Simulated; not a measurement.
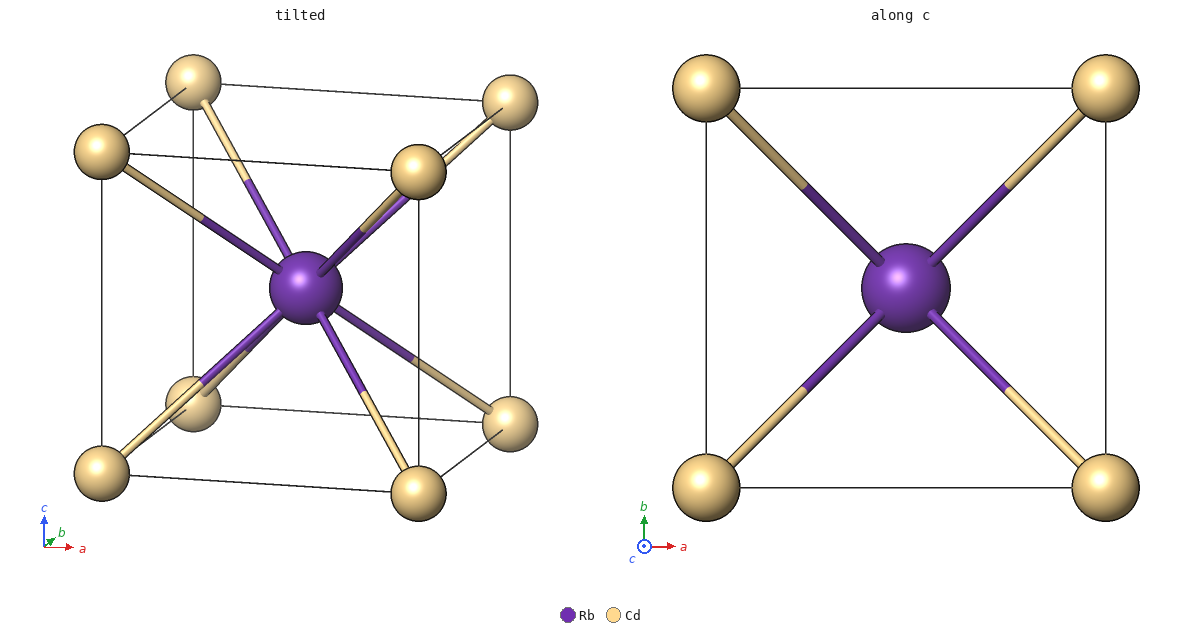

Ball-and-stick representation of a periodic structure, projected slightly off an axis and along the c axis. One conventional unit cell is framed, with atoms on its boundary repeated.

RbCd, caesium chloride (CsCl, B2) type, space group Pm-3m (No. 221), a = 4.552 Å, b = 4.552 Å, c = 4.552 Å, α = 90.00°, β = 90.00°, γ = 90.00°. The cell started as a random cell made by a generator, so it need not be a real form of the compound. Earlier steps of the study may have refined or changed the cell and positions. It was run through an electronic-structure code as a DFT input.

This one geometry was computed with an electronic-structure code (DFT, plane waves, PAW) at three levels of theory: r2SCAN, LDA and PBE.

Question: How does the band gap change with the level of theory?

Answer: All levels give a metal.

Question: Collect the results in a table.

Answer:
| level | cutoff (eV) | k-mesh of the run's cell | gap (eV) | pressure (GPa) |
| --- | --- | --- | --- | --- |
| r2SCAN | 500 | 12×12×12 | metal | -0.4 |
| LDA | 420 | 12×12×12 | metal | -1.5 |
| PBE | 420 | 12×12×12 | metal | 0.0 |

Gaps are taken on the k-mesh, the band path or extra points of each run.

Wall times with 2 atoms in the input: LDA single point, 41 s; PBE single point, 42 s; r2SCAN single point, 95 s. They ran on one thread of Arm Neoverse N1. Each time covers all that its run computed. The hosts were shared, and the program was a development build.
